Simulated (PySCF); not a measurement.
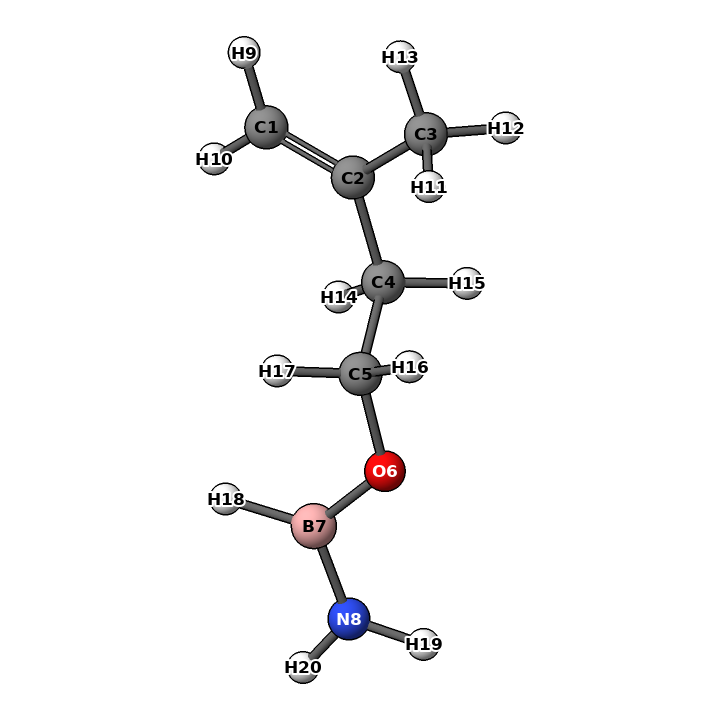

The questions are on isotropic NMR shieldings of the H atoms. The computed structure is the end point of a GFN2-xTB optimisation. No frequency run is at hand to confirm it as a minimum. Method: GIAO PBE0/pcSseg-1 NMR shielding, non-relativistic, gas phase (PySCF 2.14.0).

Give the isotropic NMR shieldings of the H atoms atom by atom.

| atom | σ (ppm) |
| --- | --- |
| H9 | 26.58 |
| H10 | 26.59 |
| H11 | 29.80 |
| H12 | 29.97 |
| H13 | 29.86 |
| H14 | 29.49 |
| H15 | 29.28 |
| H16 | 27.36 |
| H17 | 27.90 |
| H18 | 27.50 |
| H19 | 28.80 |
| H20 | 28.83 |

The geometry is semi-empirical. Around B such bond lengths and angles can be off by a tenth of an ångström or more and by several degrees, and values that hang on the shape move with them.

Run time: the PBE0/pcSseg-1 NMR shielding run behind this (20 atoms in its input) needed 1.7 min (wall time) on one thread of Intel Xeon at 2.5 GHz, with a peak memory of 0.82 GiB. The host was shared with other jobs, which can slow a run.
